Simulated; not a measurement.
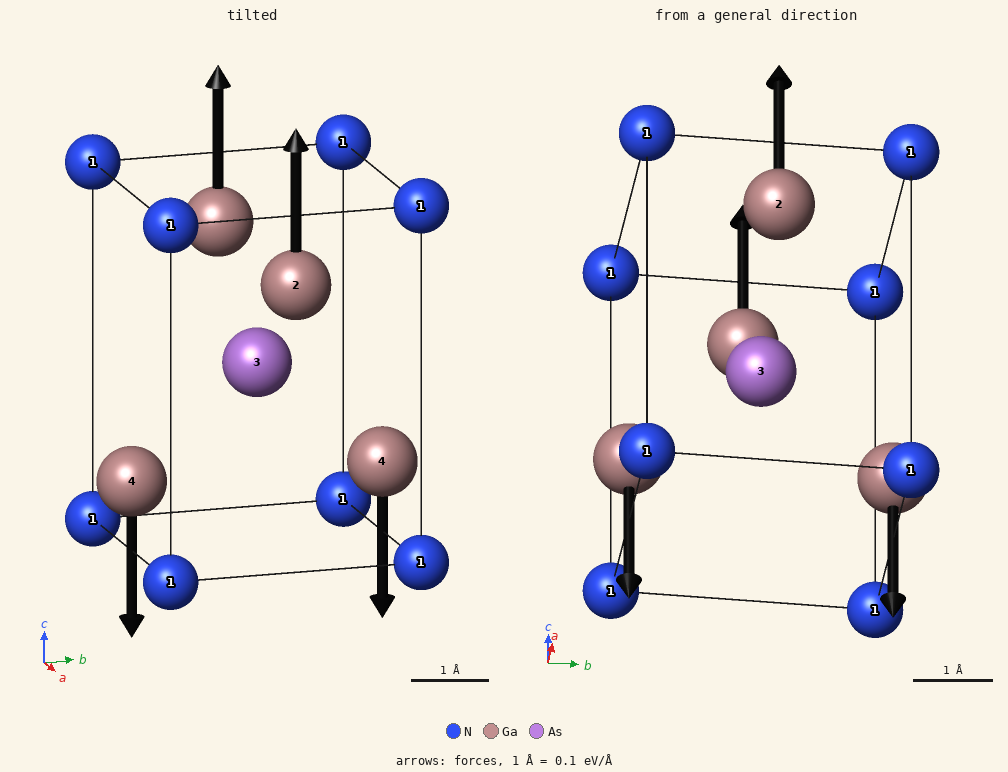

A spheres-only rendering, viewed slightly off an axis and from a general direction. The lines enclose the simulation cell; boundary atoms appear with their images. The arrows are the computed forces on the atoms.

System: Ga2AsN. Computational set-up: DFT, HSE06, plane waves, PAW, plane waves up to 420 eV, 6×6×4 k-mesh, Fermi-Dirac smearing of 0.02 eV, no spin polarisation.

Do the forces show a relaxed structure?

Answer. No. The atoms still feel forces of up to about 0.17 eV/Å, above a usual threshold of 0.01 to 0.03 eV/Å.

Find the atom with the largest force.

Answer. Ga2 and Ga4, about 0.17 eV/Å.

The model was built from a structure type filled with these elements by a generator (whether the compound takes this form wasn't checked). The cell was then strained or its atoms displaced on purpose. The program was used for an electronic-structure calculation on it.

The HSE06 single point behind this (4 atoms in its input) took 76 s of wall time on 4 threads (processor not recorded). The program was a development build.
